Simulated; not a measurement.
A series of calculations on Si2H7S

Part 1: Relaxation

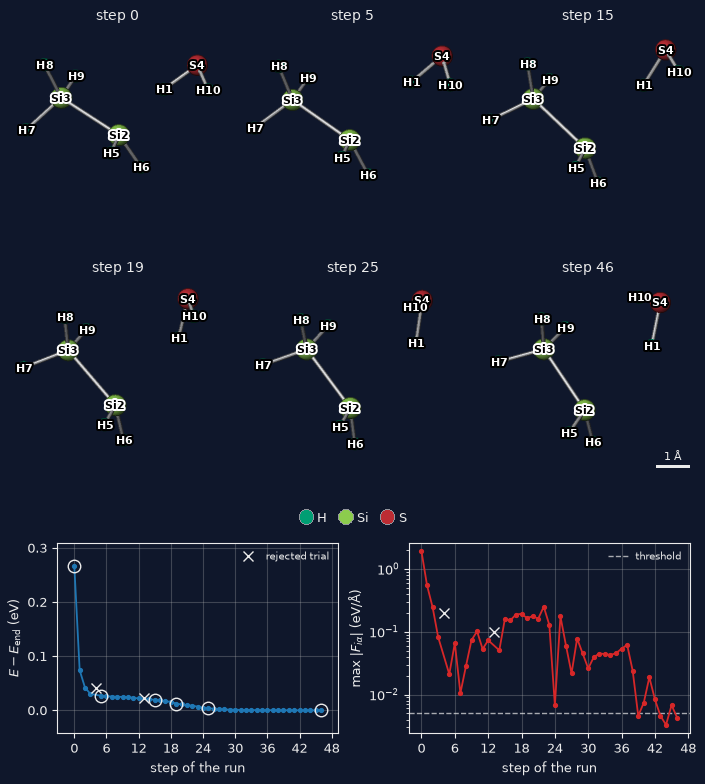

Frames of a relaxation of Si2H7S (multiplicity 2) (started from a transition state, displaced along its imaginary mode), marked on the history of the run. A ball-and-stick model, seen at a tilt.

Method: UKS PBE0-D4/def2-TZVP.

The input:
```yaml
crystal:
  periodic: [false, false, false]
  atoms:
    - {symbol: H, position_ang: [-1.081725, -0.874348, -0.915028]}
    - {symbol: Si, position_ang: [0.097833, 0.690574, -0.543113]}
    - {symbol: Si, position_ang: [1.205710, 0.144105, 1.408934]}
    - {symbol: S, position_ang: [-1.893631, -1.797645, -1.358462]}
    - {symbol: H, position_ang: [-0.880828, 1.786403, -0.439568]}
    - {symbol: H, position_ang: [0.957664, 0.827594, -1.747645]}
    - {symbol: H, position_ang: [2.111333, 1.270498, 1.758777]}
    - {symbol: H, position_ang: [0.228061, -0.063744, 2.506645]}
    - {symbol: H, position_ang: [2.009267, -1.090664, 1.214547]}
    - {symbol: H, position_ang: [-2.753784, -0.892874, -1.885086]}
basis:
  gaussian: {orbitals: def2-TZVP}
magnetization: {spin_polarized: true, initial_magnetization: 1}
hamiltonian: {xc: pbe0, dispersion: d4}
relax: {f_tol: 0.005, max_steps: 200}
```

Launched with:
```bash
dft run in.yaml --threads 4 --pin off --events-out ev --progress --plain --max-ram 9574MiB
```

> Describe the path.

Over 44 accepted moves (46 points after the start) the energy falls by 0.267 eV. Largest force component: 1.9 eV/Å at the start, 0.0043 eV/Å at the end. The line search rejected the trial steps at points 4, 13 of the run, counted from 0. The forces were under the threshold at step 39 (counted from 0), but the run went on from there. The largest move after the best rigid fit is that of H10, 1.83 Å. By element the largest moves are H 1.83 Å, Si 0.72 Å, S 0.59 Å. Some distances before and after: H1–Si2 1.995 → 2.887 Å, Si2–S4 3.290 → 4.059 Å, H1–S4 1.307 → 1.347 Å, Si2–Si3 2.310 → 2.327 Å. Among the angles between lasting bonds that change: Si2–Si3–H7 108.2° → 111.4°. From step 0 to 5: S4 moves most (0.48 Å), energy −0.240 eV. From step 5 to 15: H8 moves most (0.46 Å), energy −0.008 eV. From step 15 to 19: H10 moves most (0.48 Å), energy −0.007 eV. From step 19 to 25: H10 moves most (0.51 Å), energy −0.008 eV. From step 25 to 46: H10 moves most (0.47 Å), energy −0.004 eV.

```tsv
step	E − E(0), eV	largest force component, eV/Å	note
0	0.0000	1.8978	
1	-0.1928	0.5459	
2	-0.2250	0.2456	
3	-0.2363	0.0820	
4	-0.2262	0.1995	rejected
5	-0.2400	0.0211	
6	-0.2408	0.0660	
7	-0.2414	0.0105	
8	-0.2418	0.0283	
9	-0.2421	0.0736	
10	-0.2424	0.1013	
12	-0.2450	0.0732	
14	-0.2463	0.0505	
16	-0.2484	0.1524	
18	-0.2510	0.1931	
19	-0.2545	0.1638	
21	-0.2576	0.1611	
23	-0.2602	0.1285	
25	-0.2629	0.1751	
27	-0.2646	0.0217	
29	-0.2656	0.0450	
31	-0.2660	0.0394	
33	-0.2663	0.0442	
35	-0.2665	0.0456	
37	-0.2666	0.0620	
38	-0.2667	0.0240	
40	-0.2668	0.0074	
42	-0.2668	0.0084	
44	-0.2669	0.0033	
46	-0.2669	0.0043
```

Part 2: Relaxation

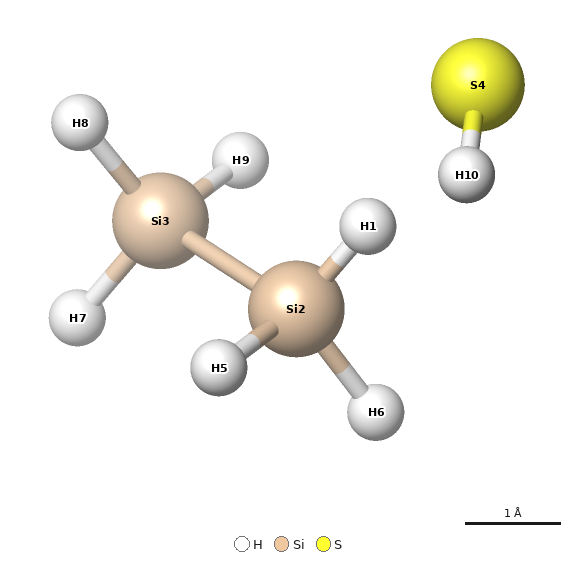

Si$_{2}$H$_{7}$S (multiplicity 2) (started from a transition state, displaced along its imaginary mode), before the relaxation. The picture is a ball-and-stick view, seen from a free direction.

All numbers below come from UKS PBE0-D4/def2-TZVP.

Input file:
```yaml
crystal:
  periodic: [false, false, false]
  atoms:
    - {symbol: H, position_ang: [-0.653948, -0.454897, -0.882363]}
    - {symbol: Si, position_ang: [-0.006069, 0.541943, -0.593672]}
    - {symbol: Si, position_ang: [1.195081, 0.139010, 1.401852]}
    - {symbol: S, position_ang: [-2.153952, -1.989258, -1.348124]}
    - {symbol: H, position_ang: [-0.879492, 1.756799, -0.431107]}
    - {symbol: H, position_ang: [0.927804, 0.825061, -1.722660]}
    - {symbol: H, position_ang: [2.094771, 1.267821, 1.763760]}
    - {symbol: H, position_ang: [0.221924, -0.078351, 2.503779]}
    - {symbol: H, position_ang: [2.010815, -1.089024, 1.215215]}
    - {symbol: H, position_ang: [-2.757035, -0.919203, -1.906681]}
basis:
  gaussian: {orbitals: def2-TZVP}
magnetization: {spin_polarized: true, initial_magnetization: 1}
hamiltonian: {xc: pbe0, dispersion: d4}
relax: {f_tol: 0.005, max_steps: 200}
```

Command:
```bash
dft run in.yaml --threads 4 --pin off --events-out ev --progress --plain --max-ram 9574MiB
```

Question: Where does the relaxation end?

Answer: The atom that moves furthest after the best rigid fit is H10 (0.50 Å). Largest moves by element: H 0.50 Å, S 0.27 Å, Si 0.14 Å. Among the contacts that change: H1–S4 2.196 → 1.787 Å, H1–Si2 1.223 → 1.590 Å, Si2–Si3 2.364 → 2.336 Å, Si2–H5 1.505 → 1.487 Å. Bond angles that change, for instance: H1–Si2–H5 112.1° → 106.4°, Si3–Si2–H5 110.0° → 112.7°, H5–Si2–H6 107.0° → 109.6°. Over 32 accepted moves (37 points after the start) the energy falls by 1.058 eV. The largest force component goes from 7.6 to 0.0021 eV/Å. The line search rejected the trial steps at points 11, 13, 18, 20, 21 of the run, counted from 0. The forces were under the threshold at step 17 (counted from 0), but the run went on from there. Cost: 2 min on 4 threads of Arm Neoverse V1, on a shared host.

Step by step:

```json
{"step": "0", "E − E(0), eV": "0.0000", "largest force component, eV/Å": "7.5656", "note": ""}
{"step": "1", "E − E(0), eV": "-0.8067", "largest force component, eV/Å": "2.6311", "note": ""}
{"step": "2", "E − E(0), eV": "-1.0125", "largest force component, eV/Å": "0.6616", "note": ""}
{"step": "3", "E − E(0), eV": "-1.0416", "largest force component, eV/Å": "0.2300", "note": ""}
{"step": "4", "E − E(0), eV": "-1.0487", "largest force component, eV/Å": "0.0490", "note": ""}
{"step": "5", "E − E(0), eV": "-1.0535", "largest force component, eV/Å": "0.1758", "note": ""}
{"step": "6", "E − E(0), eV": "-1.0557", "largest force component, eV/Å": "0.0385", "note": ""}
{"step": "7", "E − E(0), eV": "-1.0562", "largest force component, eV/Å": "0.0225", "note": ""}
{"step": "8", "E − E(0), eV": "-1.0570", "largest force component, eV/Å": "0.0229", "note": ""}
{"step": "9", "E − E(0), eV": "-1.0573", "largest force component, eV/Å": "0.0084", "note": ""}
{"step": "10", "E − E(0), eV": "-1.0574", "largest force component, eV/Å": "0.0140", "note": ""}
{"step": "11", "E − E(0), eV": "-1.0574", "largest force component, eV/Å": "0.0630", "note": "rejected"}
{"step": "13", "E − E(0), eV": "-1.0557", "largest force component, eV/Å": "0.2516", "note": "rejected"}
{"step": "14", "E − E(0), eV": "-1.0575", "largest force component, eV/Å": "0.0080", "note": ""}
{"step": "16", "E − E(0), eV": "-1.0577", "largest force component, eV/Å": "0.0107", "note": ""}
{"step": "17", "E − E(0), eV": "-1.0578", "largest force component, eV/Å": "0.0023", "note": ""}
{"step": "19", "E − E(0), eV": "-1.0579", "largest force component, eV/Å": "0.0055", "note": ""}
{"step": "20", "E − E(0), eV": "-1.0576", "largest force component, eV/Å": "0.1053", "note": "rejected"}
{"step": "21", "E − E(0), eV": "-1.0414", "largest force component, eV/Å": "0.3353", "note": "rejected"}
{"step": "23", "E − E(0), eV": "-1.0581", "largest force component, eV/Å": "0.0390", "note": ""}
{"step": "24", "E − E(0), eV": "-1.0581", "largest force component, eV/Å": "0.0247", "note": ""}
{"step": "26", "E − E(0), eV": "-1.0582", "largest force component, eV/Å": "0.0269", "note": ""}
{"step": "27", "E − E(0), eV": "-1.0583", "largest force component, eV/Å": "0.0253", "note": ""}
{"step": "28", "E − E(0), eV": "-1.0583", "largest force component, eV/Å": "0.0487", "note": ""}
{"step": "30", "E − E(0), eV": "-1.0584", "largest force component, eV/Å": "0.0150", "note": ""}
{"step": "31", "E − E(0), eV": "-1.0584", "largest force component, eV/Å": "0.0122", "note": ""}
{"step": "33", "E − E(0), eV": "-1.0584", "largest force component, eV/Å": "0.0116", "note": ""}
{"step": "34", "E − E(0), eV": "-1.0584", "largest force component, eV/Å": "0.0088", "note": ""}
{"step": "36", "E − E(0), eV": "-1.0585", "largest force component, eV/Å": "0.0019", "note": ""}
{"step": "37", "E − E(0), eV": "-1.0585", "largest force component, eV/Å": "0.0021", "note": ""}
```

Final geometry:

```xyz
10

H    -0.7644   -0.6551   -1.0305
Si    0.1055    0.6152   -0.6351
Si    1.1561    0.1319    1.3945
S    -1.9711   -1.8815   -1.5124
H    -0.8418    1.7569   -0.5337
H     1.0621    0.8576   -1.7465
H     1.9999    1.2787    1.8259
H     0.1244   -0.1329    2.4299
H     2.0143   -1.0698    1.2304
H    -2.8852   -0.9012   -1.4225
```

The end point in the same view:

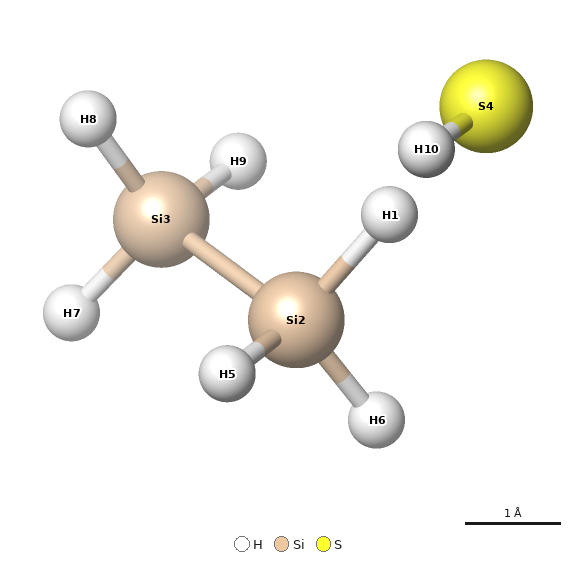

Part 3: Reaction

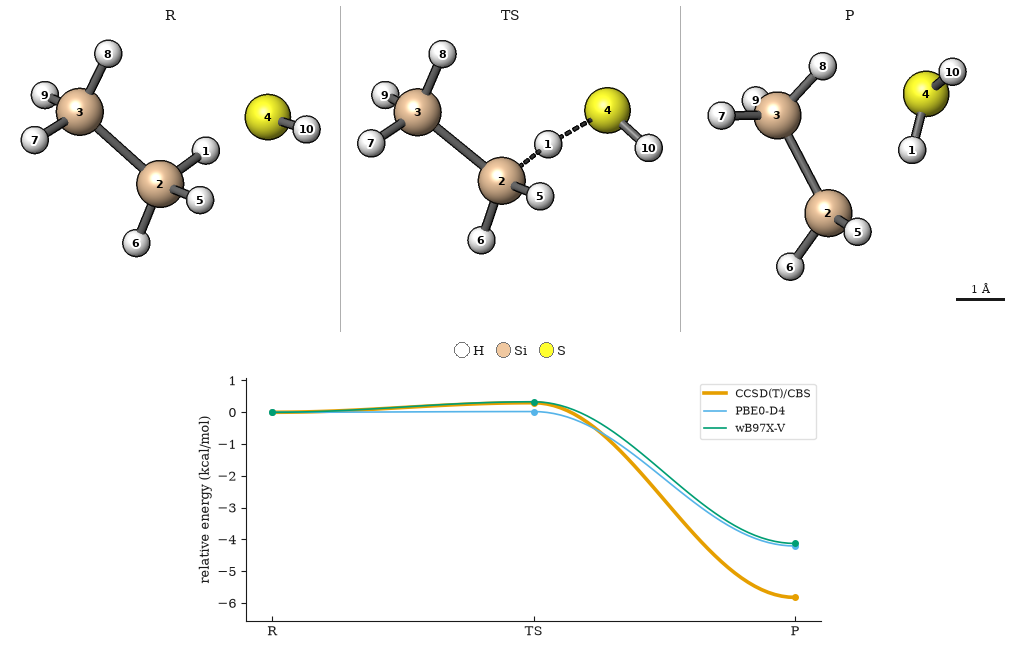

A reaction step of Si2H7S (multiplicity 2), with its energy diagram. Style: ball-and-stick. Shown at a tilt. Dashed sticks mark bonds that form or break.

Stationary points at PBE0-D4/def2-TZVP, single-point energies with CCSD(T)/CBS, PBE0-D4, wB97X-V (def2-TZVPP where no basis is named). The energies are electronic, without zero-point or thermal terms, and both ends are the minima reached downhill from the saddle, with any fragments still in contact. CCSD(T)/CBS stands for a frozen-core estimate: MP2 correlation extrapolated from def2-TZVPP and def2-QZVPP, CCSD(T) minus MP2 from the smaller set.

### Describe the step and its energetics.

Counted by bonded pieces, R holds SH + Si₂H₆ and P holds H₂S + Si₂H₅. From R over the saddle to P, a bond forms: H1–S4 (1.79 → 1.75 → 1.35 Å). A bond breaks: H1–Si2 (1.59 → 1.61 → 2.89 Å). The saddle has one imaginary mode, 71i cm⁻¹. With CCSD(T)/CBS the barrier is 0.3 kcal/mol from R and 6.1 kcal/mol from P, and P lies 5.8 kcal/mol below R.

```tsv
level	barrier from R (kcal/mol)	barrier from P (kcal/mol)	P less R (kcal/mol)
CCSD(T)/CBS	0.3	6.1	−5.8
PBE0-D4	0.0	4.2	−4.2
wB97X-V	0.3	4.5	−4.1
```

Part 4: Reaction

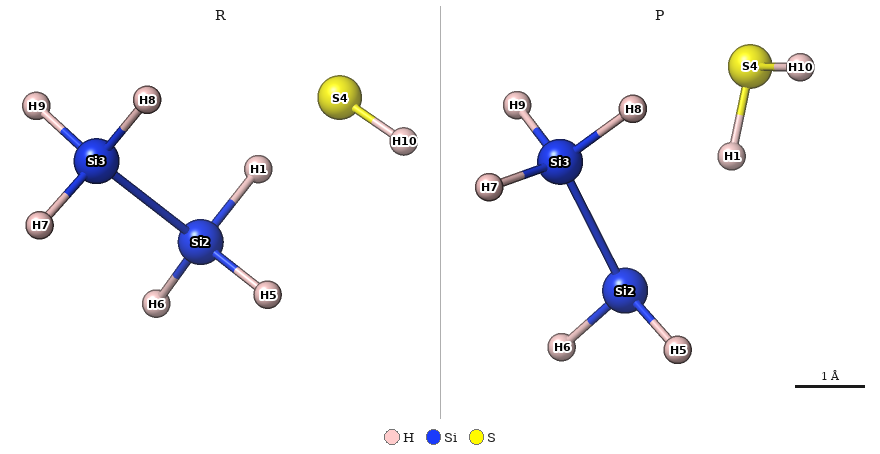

Reactant (R) and product (P) of one elementary step of Si$_{2}$H$_{7}$S (multiplicity 2). The picture is a ball-and-stick view, seen at a tilt.

Stationary points at PBE0-D4/def2-TZVP, single-point energies with PBE0-D4, BLYP-D4, wB97M-V, B2PLYP, RPA@PBE, r2SCAN0-D4 (def2-TZVPP where no basis is named). The energies are electronic, without zero-point or thermal terms, and both ends are the minima reached downhill from the saddle, with any fragments still in contact.

### Predict the saddle point between them and the barrier.

Counted by bonded pieces, R holds SH + Si₂H₆ and P holds H₂S + Si₂H₅. From R over the saddle to P, a bond forms: H1–S4 (1.79 → 1.75 → 1.35 Å). A bond breaks: H1–Si2 (1.59 → 1.61 → 2.89 Å). The saddle has one imaginary mode, 71i cm⁻¹. With PBE0-D4 the barrier is 0.00 eV from R and 0.18 eV from P, and P lies 0.18 eV below R.

```tsv
level	barrier from R (eV)	barrier from P (eV)	P less R (eV)
PBE0-D4	0.00	0.18	−0.18
BLYP-D4	0.00	0.08	−0.07
wB97M-V	0.01	0.24	−0.22
B2PLYP	0.01	0.19	−0.18
RPA@PBE	0.01	0.27	−0.25
r2SCAN0-D4	0.01	0.21	−0.21
```

The saddle point in the same view, with dashed sticks for the bonds that form or break:

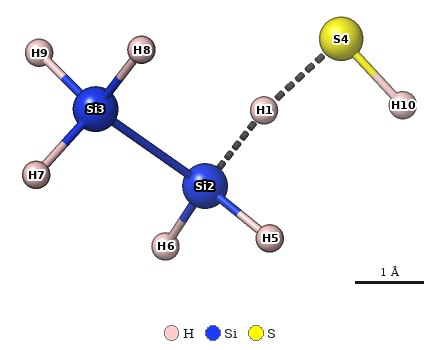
